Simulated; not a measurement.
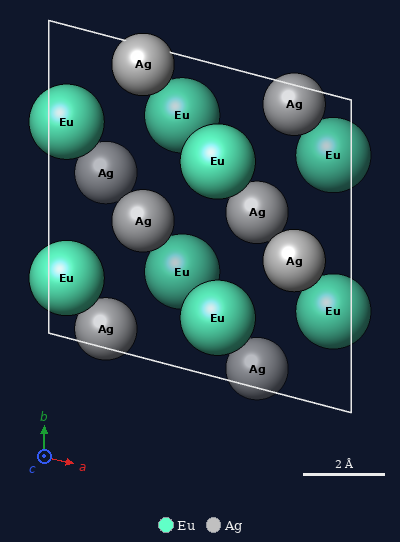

*The structure (spheres-only view of the cell of the calculation, along the c axis). An atom can appear more than once, as a periodic image.*

# EuAg: single-point calculation

The run: single-point calculation of EuAg (16 atoms in the cell). Method and program: DFT r2SCAN, scalar-relativistic, plane waves, PAW.

The structure was built on a prototype by a generator; it need not be a known phase. The run did not end well. It belongs to a series of runs on one base structure; here: all 8 sites taken by Eu.

Input
```yaml
crystal:
  lattice:
    - [0.0, 4.7246138474, -6.1287391635]
    - [0.0, 4.7246138474, 6.1287391635]
    - [7.9693483071, 0.0, 0.0]
  atoms:
    - { symbol: Eu, position: [0.0588637735, 0.1911362265, 0.8202435259], spin: 7.62 }
    - { symbol: Eu, position: [0.5588637735, 0.6911362265, 0.8202435259], spin: 7.62 }
    - { symbol: Eu, position: [0.9411362265, 0.3088637735, 0.3202435259], spin: 7.62 }
    - { symbol: Eu, position: [0.4411362265, 0.8088637735, 0.3202435259], spin: 7.62 }
    - { symbol: Eu, position: [0.9411362265, 0.8088637735, 0.1797564741], spin: 7.62 }
    - { symbol: Eu, position: [0.4411362265, 0.3088637735, 0.1797564741], spin: 7.62 }
    - { symbol: Eu, position: [0.0588637735, 0.6911362265, 0.6797564741], spin: 7.62 }
    - { symbol: Eu, position: [0.5588637735, 0.1911362265, 0.6797564741], spin: 7.62 }
    - { symbol: Ag, position: [0.8114622479, 0.4385377521, 0.964482812] }
    - { symbol: Ag, position: [0.3114622479, 0.9385377521, 0.964482812] }
    - { symbol: Ag, position: [0.6885377521, 0.5614622479, 0.464482812] }
    - { symbol: Ag, position: [0.1885377521, 0.0614622479, 0.464482812] }
    - { symbol: Ag, position: [0.1885377521, 0.5614622479, 0.035517188] }
    - { symbol: Ag, position: [0.6885377521, 0.0614622479, 0.035517188] }
    - { symbol: Ag, position: [0.3114622479, 0.4385377521, 0.535517188] }
    - { symbol: Ag, position: [0.8114622479, 0.9385377521, 0.535517188] }
basis:
  ecutwfc: 500
kpoints:
  mp_grid: { grid: [4, 4, 4] }
hamiltonian:
  xc: r2scan
scf:
  occupations: { method: gaussian, width: 0.05 }
  lower_state_search: "off"
output:
  forces: true
  stress: true
  eigenvalues: true
  populations: true
magnetization:
  spin_polarized: true
```

Machine: 8 threads of Arm Neoverse V2, 24 GiB of memory available, shared host.

Command:
```bash
dft run input.yaml --threads 8 --pin off --max-ram 14336MiB --backend cpu --events-out ev --progress --plain --runs-dir out
```

Log
```
Eu: projections on atomic orbitals take those of the free atom [Kr 4d10] 4f7 5s2 5p6 5d0 6s2, of charge +0.00 (hamiltonian.pseudopotentials.projection_atoms); the dataset's partial waves leave at most 1.0e-3 of an orbital's norm unspanned inside its sphere
Engine: dft, aarch64-unknown-linux-gnu
Pseudopotentials: kind: paw
Pseudopotential: Eu, paw, valence charge 17, recommended cutoff 500 eV (meta_gga), Eu.paw
Pseudopotential: Ag, paw, valence charge 19, recommended cutoff 500 eV (meta_gga), Ag.paw
Functional definition: r2SCAN
  parameter k0 = 0.174
  parameter k1 = 0.065
  parameter a1 = 4.9479
  exchange = r2scan_x(k0 = k0, k1 = k1, a1 = a1)
  correlation = r2scan_c
Crystal: 16 atoms, lattice volume = 461.520 Å³
Basis set: ecut = 500 eV, 11735 PW (Γ), exchange–correlation on 240×240×240 points (64 copies of the dense FFT grid, shifted against one another)
Bands: 210, of which v1, the nominal top of the filled ones, is band 144 counted from 1 (143 counted from 0)
Symmetry: 16 space group operations
Space group: Pnma (ITA 62), of the structure as read, at distance tolerance 7.7e-5 Å
Magnetic group: BNS 62.441 (UNI 539), of the structure as read, at distance tolerance 7.7e-5 Å
k-points: 21 of 64
Non-local potential: Eu, projectors of the file, l = 0: 3, l = 1: 2, l = 2: 2, l = 3: 3
Non-local potential: Ag, projectors of the file, l = 0: 3, l = 1: 2, l = 2: 2, l = 3: 1
PAW form: soft (Blöchl's): semilocal exchange-correlation on the pseudo side does not see the compensation charge
PAW frozen core: Eu, regenerated for the run's functional (the file was generated under x = pbe(κ = 0.804, μ = 0.2195149727645171), c = pbe(β = 0.06672455060314922))
PAW frozen core: Ag, regenerated for the run's functional (the file was generated under x = pbe(κ = 0.804, μ = 0.2195149727645171), c = pbe(β = 0.06672455060314922))
PAW one-centre angular grid: Eu, 2702 points (default); XC on 160 Gauss nodes
PAW one-centre angular grid: Ag, 590 points (default); XC on 160 Gauss nodes
Initial density: superposition of atomic densities (chi_scale 0.1, normalization cell)
Starting moments: Σ|m| = 60.96 μB on 8 of 16 sites
Initial wavefunctions: pseudopotential atomic-orbital guess
Functional: x = r2scan, c = r2scan; τ floored in thin density (d = 2e-4 eV/Å³)
SCF iter   1: F=-131048.651308 eV  HF=-131050.246470 eV  |F-HF|=1.60e0  |Δ(HF+E_count)|=         —  Δρ=2.59e-1 (↑2.59e-1 ↓1.93e-1)  dr2=4.12e1  dr2_τ=2.93e0  dr2_m=2.12e2  M=62.672 μB ∫|m|=63.720 μB  β_m=1.00  ethr=3.10e-3  ⟨swp⟩=5.2  Hψ=26718  notcnv=0  defer=428
preconditioner: auto → Kerker (q_TF=auto, 2.522 Å⁻¹)  [metal: Δε(μ)=0.026 eV  Ē_g=9.505 eV  σ=0.050 eV  W_gap=0.28  n_scr=120 (ndim 8)  ℏωp=24.9 eV  f_vac=0.000  D(μ)=6.65/eV (n_scr^D=28)]
spin=Collinear: Kerker preconditioning applied to the charge; magnetization (m = ρ↑ − ρ↓) channel mixes plain (no charge-response kernel on spin).
SCF iter   2: F=-131068.442857 eV  HF=-130995.049841 eV  |F-HF|=7.34e1  |Δ(HF+E_count)|=    5.52e1  Δρ=5.42e-2 (↑5.42e-2 ↓2.42e-2)  dr2=8.46e0  dr2_τ=4.23e-1  dr2_m=5.59e0  M=60.797 μB ∫|m|=61.301 μB  β_m=1.00  ethr=3.10e-3  ⟨swp⟩=3.5  Hψ=20711  notcnv=0  defer=1194  κ⁻¹=1.0e0(r=1)
SCF iter   3: F=-131072.950239 eV  HF=-131019.260978 eV  |F-HF|=5.37e1  |Δ(HF+E_count)|=    2.42e1  Δρ=6.51e-3 (↑6.51e-3 ↓4.95e-3)  dr2=3.11e-1  dr2_τ=2.44e-2  dr2_m=2.76e-2  M=59.426 μB ∫|m|=59.766 μB  β_m=0.30  ethr=2.94e-3  ⟨swp⟩=4.9  Hψ=18358  notcnv=0  defer=1261  κ⁻¹=1.1e-2(r=2)
SCF iter   4: F=-131075.138155 eV  HF=-131047.882029 eV  |F-HF|=2.73e1  |Δ(HF+E_count)|=    2.86e1  Δρ=9.91e-3 (↑9.91e-3 ↓6.43e-3)  dr2=1.13e0  dr2_τ=3.16e-2  dr2_m=6.07e-2  M=59.549 μB ∫|m|=59.851 μB  β_m=1.00  ethr=1.08e-4  ⟨swp⟩=4.9  Hψ=20333  notcnv=0  defer=1266  κ⁻¹=3.5e-3(r=3)
SCF iter   5: F=-131076.655528 eV  HF=-131064.650184 eV  |F-HF|=1.20e1  |Δ(HF+E_count)|=    1.68e1  Δρ=4.98e-3 (↑4.98e-3 ↓4.73e-3)  dr2=4.84e-1  dr2_τ=2.05e-2  dr2_m=1.22e-2  M=59.185 μB ∫|m|=59.423 μB  β_m=1.00  ethr=1.08e-4  ⟨swp⟩=5.8  Hψ=18086  notcnv=0  defer=1287  κ⁻¹=3.1e-4(r=4)
SCF iter   6: F=-131077.525755 eV  HF=-131070.963940 eV  |F-HF|=6.56e0  |Δ(HF+E_count)|=    6.31e0  Δρ=5.92e-3 (↑5.92e-3 ↓2.79e-3)  dr2=6.98e-2  dr2_τ=9.93e-3  dr2_m=6.56e-2  M=58.736 μB ∫|m|=58.933 μB  β_m=0.30  ethr=1.08e-4  ⟨swp⟩=5.5  Hψ=19920  notcnv=0  defer=1301  κ⁻¹=2.8e-5(r=5)
SCF iter   7: F=-131077.801261 eV  HF=-131074.305878 eV  |F-HF|=3.50e0  |Δ(HF+E_count)|=    3.34e0  Δρ=3.30e-3 (↑3.24e-3 ↓3.30e-3)  dr2=2.01e-2  dr2_τ=4.87e-3  dr2_m=4.19e-2  M=58.742 μB ∫|m|=58.937 μB  β_m=0.30  ethr=2.42e-5  ⟨swp⟩=4.4  Hψ=16939  notcnv=0  defer=1282  κ⁻¹=2.0e-5(r=6)
SCF iter   8: F=-131077.392118 eV  HF=-131076.365847 eV  |F-HF|=1.03e0  |Δ(HF+E_count)|=    2.06e0  Δρ=1.20e-2 (↑1.20e-2 ↓2.80e-3)  dr2=4.65e-1  dr2_τ=3.70e-3  dr2_m=2.22e-1  M=58.403 μB ∫|m|=58.563 μB  β_m=0.30  ethr=6.99e-6  ⟨swp⟩=6.6  Hψ=23175  notcnv=0  defer=1306  κ⁻¹=2.8e-6(r=7)
SCF iter   9: F=-131077.927542 eV  HF=-131077.152999 eV  |F-HF|=7.75e-1  |Δ(HF+E_count)|=   7.87e-1  Δρ=4.59e-3 (↑4.59e-3 ↓1.93e-3)  dr2=6.62e-2  dr2_τ=3.57e-3  dr2_m=4.08e-2  M=58.535 μB ∫|m|=58.712 μB  β_m=1.00  ethr=6.99e-6  ⟨swp⟩=3.4  Hψ=16736  notcnv=0  defer=1275  κ⁻¹=1.2e-6(r=8)
SCF iter  10: F=-131077.877097 eV  HF=-131077.787679 eV  |F-HF|=8.94e-2  |Δ(HF+E_count)|=   6.35e-1  Δρ=7.14e-3 (↑7.14e-3 ↓8.40e-4)  dr2=1.91e-1  dr2_τ=1.85e-3  dr2_m=5.82e-2  M=58.833 μB ∫|m|=59.029 μB  β_m=1.00  ethr=6.99e-6  ⟨swp⟩=5.4  Hψ=16607  notcnv=0  defer=1306  κ⁻¹=2.1e-6(r=8)
SCF iter  11: F=-131077.987800 eV  HF=-131077.937676 eV  |F-HF|=5.01e-2  |Δ(HF+E_count)|=   1.50e-1  Δρ=4.12e-3 (↑4.12e-3 ↓9.55e-4)  dr2=1.02e-1  dr2_τ=6.18e-4  dr2_m=1.37e-2  M=58.722 μB ∫|m|=58.911 μB  β_m=1.00  ethr=6.99e-6  ⟨swp⟩=3.3  Hψ=15680  notcnv=0  defer=1264  κ⁻¹=3.3e-6(r=8)
SCF iter  12: F=-131078.083485 eV  HF=-131078.029308 eV  |F-HF|=5.42e-2  |Δ(HF+E_count)|=   9.16e-2  Δρ=8.67e-4 (↑8.67e-4 ↓6.37e-4)  dr2=6.62e-3  dr2_τ=3.27e-4  dr2_m=8.89e-4  M=58.590 μB ∫|m|=58.768 μB  β_m=1.20  ethr=6.99e-6  ⟨swp⟩=4.3  Hψ=15805  notcnv=0  defer=1274
Mixer restart at iter 12: flushing history
spin-set hold released at iteration 12 (site moments contracting): the magnetisation degrees of freedom join the quasi-Newton model from the next iteration; the mixer history was flushed
SCF iter  13: F=-131078.089718 eV  HF=-131078.056895 eV  |F-HF|=3.28e-2  |Δ(HF+E_count)|=   2.76e-2  Δρ=6.07e-4 (↑5.05e-4 ↓6.07e-4)  dr2=2.62e-4  dr2_τ=4.60e-5  dr2_m=1.28e-3  M=58.574 μB ∫|m|=58.750 μB  β_m=1.20  ethr=2.30e-6  ⟨swp⟩=2.8  Hψ=15421  notcnv=0  defer=1259  κ⁻¹=1.0e0(r=1)
SCF iter  14: F=-131078.091311 eV  HF=-131078.080129 eV  |F-HF|=1.12e-2  |Δ(HF+E_count)|=   2.32e-2  Δρ=1.58e-4 (↑1.57e-4 ↓1.58e-4)  dr2=5.60e-4  dr2_τ=3.41e-5  dr2_m=1.97e-5  M=58.581 μB ∫|m|=58.757 μB  β_m=1.20  ethr=9.11e-8  ⟨swp⟩=2.0  Hψ=12682  notcnv=0  defer=1256  κ⁻¹=7.1e-2(r=2)
SCF iter  15: F=-131078.092401 eV  HF=-131078.090903 eV  |F-HF|=1.50e-3  |Δ(HF+E_count)|=   1.08e-2  Δρ=5.52e-5 (↑5.52e-5 ↓5.13e-5)  dr2=9.04e-5  dr2_τ=1.49e-6  dr2_m=9.49e-7  M=58.577 μB ∫|m|=58.751 μB  β_m=1.20  ethr=9.11e-8  ⟨swp⟩=2.9  Hψ=13335  notcnv=0  defer=1259  κ⁻¹=3.5e-3(r=3)
SCF iter  16: F=-131078.092316 eV  HF=-131078.092288 eV  |F-HF|=2.84e-5  |Δ(HF+E_count)|=   1.38e-3  Δρ=1.03e-4 (↑1.03e-4 ↓3.57e-5)  dr2=4.12e-5  dr2_τ=2.85e-7  dr2_m=6.23e-6  M=58.570 μB ∫|m|=58.744 μB  β_m=1.20  ethr=3.14e-8  ⟨swp⟩=2.0  Hψ=13701  notcnv=0  defer=1256  κ⁻¹=1.2e-3(r=4)
SCF iter  17: F=-131078.092329 eV  HF=-131078.092322 eV  |F-HF|=7.58e-6  |Δ(HF+E_count)|=   3.40e-5  Δρ=9.33e-5 (↑9.33e-5 ↓2.63e-5)  dr2=3.45e-5  dr2_τ=1.79e-7  dr2_m=5.74e-6  M=58.570 μB ∫|m|=58.744 μB  β_m=1.20  ethr=1.43e-8  ⟨swp⟩=2.2  Hψ=12584  notcnv=0  defer=1257  κ⁻¹=1.3e-4(r=5)
SCF iter  18: F=-131078.092337 eV  HF=-131078.092256 eV  |F-HF|=8.14e-5  |Δ(HF+E_count)|=   6.57e-5  Δρ=1.11e-5 (↑6.66e-6 ↓1.11e-5)  dr2=1.33e-6  dr2_τ=6.50e-8  dr2_m=1.01e-7  M=58.573 μB ∫|m|=58.747 μB  β_m=1.20  ethr=1.20e-8  ⟨swp⟩=2.0  Hψ=12399  notcnv=0  defer=1257  κ⁻¹=1.6e-5(r=6)
SCF iter  19: F=-131078.092342 eV  HF=-131078.092321 eV  |F-HF|=2.08e-5  |Δ(HF+E_count)|=   6.53e-5  Δρ=8.14e-6 (↑5.69e-6 ↓8.14e-6)  dr2=8.17e-7  dr2_τ=2.01e-8  dr2_m=5.02e-8  M=58.573 μB ∫|m|=58.746 μB  β_m=1.20  ethr=4.61e-10  ⟨swp⟩=2.1  Hψ=12377  notcnv=0  defer=1257  κ⁻¹=7.0e-6(r=7)
SCF iter  20: F=-131078.092342 eV  HF=-131078.092315 eV  |F-HF|=2.69e-5  |Δ(HF+E_count)|=   6.14e-6  Δρ=5.21e-6 (↑5.21e-6 ↓4.10e-6)  dr2=9.60e-8  dr2_τ=1.77e-8  dr2_m=7.31e-8  M=58.572 μB ∫|m|=58.746 μB  β_m=1.20  ethr=3.47e-11  ⟨swp⟩=12.1  Hψ=54353  notcnv=0  κ⁻¹=1.0e-6(r=8)
```

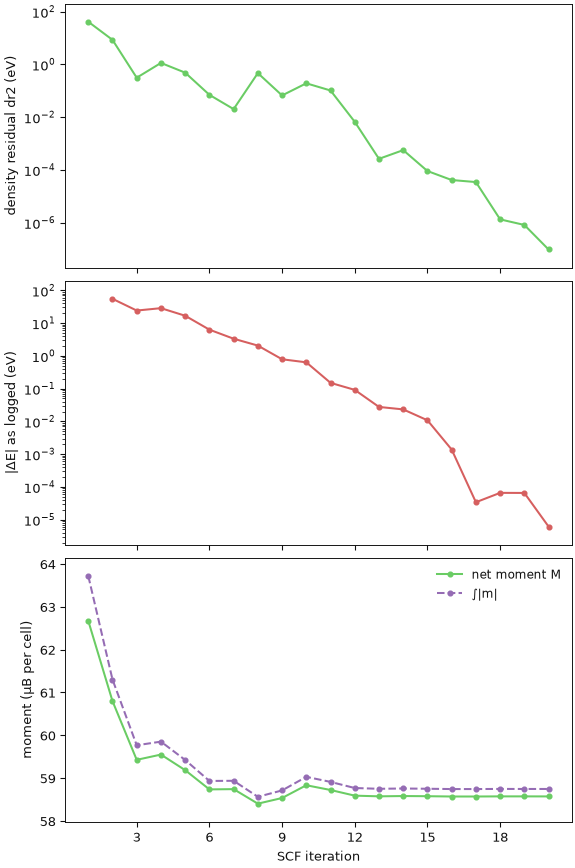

*Convergence of the self-consistent field: density residual dr2, size of the energy change and magnetic moment against the SCF iteration.*

The run ended after 20 iterations. The net moment goes from 62.7 to 58.6 μB per cell.

```
Error: SIGTERM received: cancelled by the caller after 20 completed SCF iterations
```

Outcome

```csv
quantity,value
outcome,stopped at the time limit
space group (tolerance 0.01 Å),Pnma (62)
wall time,2 min (CPU time 15 min)
peak memory,6.9 GiB
```

Diagnosis

The run was cut off by its time limit, so the output is incomplete. The electronic state found may not be the lowest one.
